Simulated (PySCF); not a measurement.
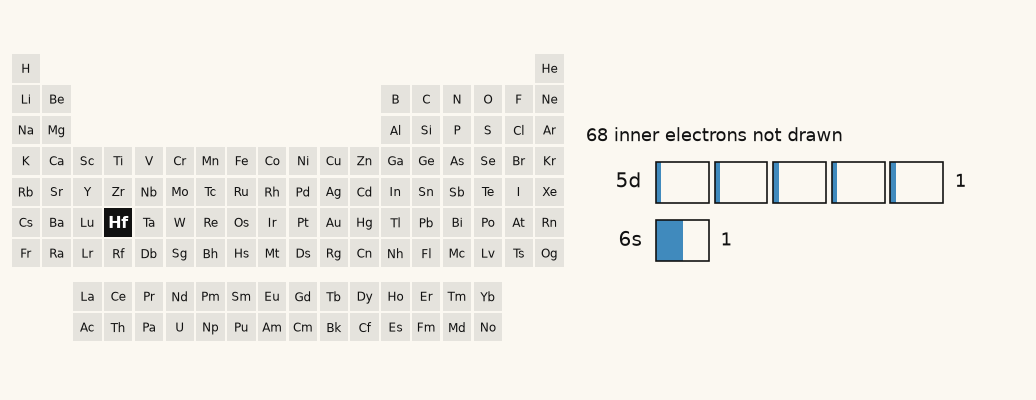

Left, the place of hafnium in the periodic table; right, the outer shells of the nominal configuration: a box for each of the 2l + 1 orbitals, shaded by the share of the shell that is filled, with the electron count at the right.

## Atomic calculation, with input and output: Hf²⁺

System: Hf²⁺, configuration 1s2 2s2 2p6 3s2 3p6 3d10 4s2 4p6 4d10 4f14 5s2 5p6 5d1 6s1, multiplicity 1.
Method: unrestricted LDA, x2c-TZVPPall, spin-free X2C-1e, Gaussian nucleus (PySCF).

### Summary

| quantity | value |
| --- | --- |
| outcome | converged |
| total energy | −15067.9003 hartree |
| ⟨S²⟩ | 1.000 |
| ⟨L²⟩ | 8.48 |
| SCF iterations | 10 |
| hardware | 1 CPU thread, shared host |
| CPU time | 4.5 s (integrals apart) |

### Notes

This is not the ground configuration of the species. ⟨S²⟩ is 1.00 where a pure state of this multiplicity has 0.00, so the determinant is spin-contaminated. ⟨L²⟩ departs from that of the intended term, so the determinant mixes terms. Caveats: populations left the configuration by 0.41 electrons.

### Input file
```python
from pyscf import gto, scf, dft, mp, cc
import basis_set_exchange as bse
mol = gto.M(atom="Hf 0 0 0", charge=2, spin=0, symmetry="D2h",
            basis=gto.basis.parse(bse.get_basis("x2c-TZVPPall", elements=["Hf"], fmt="nwchem")),
            nucmod="G")
mf = dft.UKS(mol, xc="LDA,VWN").sfx2c1e()
mf.irrep_nelec = {'Ag': (9, 10), 'B1g': (3, 2), 'B2g': (2, 2), 'B3g': (2, 2), 'Au': (1, 1), 'B1u': (6, 6), 'B2u': (6, 6), 'B3u': (6, 6)}
mf.kernel()
```

The script is an equivalent of what the driver set up; the driver started from orbitals of its own, so the log can be shorter than this script's would be, and it computed the properties (radii, ⟨L²⟩, response) afterwards. It held the occupations shell by shell, which the script's counts by irreducible representation don't always enforce.

### Log (extracts)
```
damping factor = 0
level_shift factor = 0
DIIS = <class 'pyscf.scf.diis.CDIIS'>
diis_start_cycle = 1
diis_space = 10
diis_damp = 0
SCF conv_tol = 1e-09
SCF conv_tol_grad = None
number electrons alpha = 35  beta = 35
XC functionals = LDA,VWN
    P. A. M. Dirac.,  Math. Proc. Cambridge Philos. Soc. 26, 376 (1930)
    F. Bloch.,  Z. Phys. 57, 545 (1929)
    S. H. Vosko, L. Wilk, and M. Nusair.,  Can. J. Phys. 58, 1200 (1980)
cycle= 1 E= -15067.867029774  delta_E= -0.0261  |g|= 0.368  |ddm|=  1.4
cycle= 2 E= -15067.864450331  delta_E= 0.00258  |g|= 0.418  |ddm|= 0.797
cycle= 3 E= -15067.8981255577  delta_E= -0.0337  |g|= 0.0655  |ddm|= 1.65
cycle= 4 E= -15067.8987418014  delta_E= -0.000616  |g|= 0.0542  |ddm|= 0.0568
cycle= 5 E= -15067.8992848653  delta_E= -0.000543  |g|= 0.0461  |ddm|= 0.163
cycle= 6 E= -15067.9002041902  delta_E= -0.000919  |g|= 0.0115  |ddm|= 0.0783
cycle= 7 E= -15067.9002629785  delta_E= -5.88e-05  |g|= 0.00179  |ddm|= 0.0263
cycle= 8 E= -15067.9002645229  delta_E= -1.54e-06  |g|= 0.000171  |ddm|= 0.0055
cycle= 9 E= -15067.900264536  delta_E= -1.31e-08  |g|= 2.95e-06  |ddm|= 0.000507
cycle= 10 E= -15067.900264536  delta_E= 1.09e-11  |g|= 2.47e-07  |ddm|= 5.34e-06
converged SCF energy = -15067.900264536  <S^2> = 1.0004197  2S+1 = 2.2364434
```

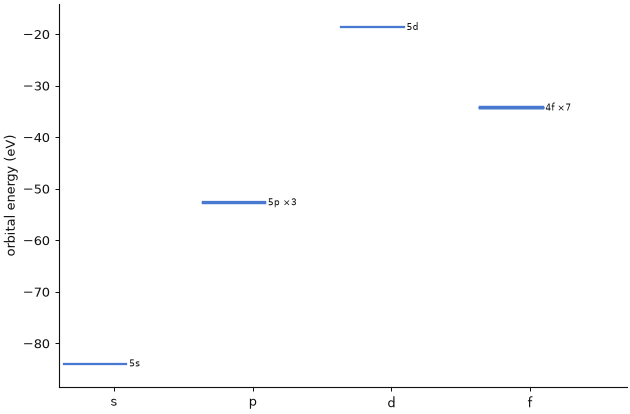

Orbital energies of the mean field, from the top down to −84.0 eV, by angular momentum; ×n counts the orbitals under one label. The highest filled orbital is 5d at −18.6 eV, the lowest empty one s at −18.5 eV.
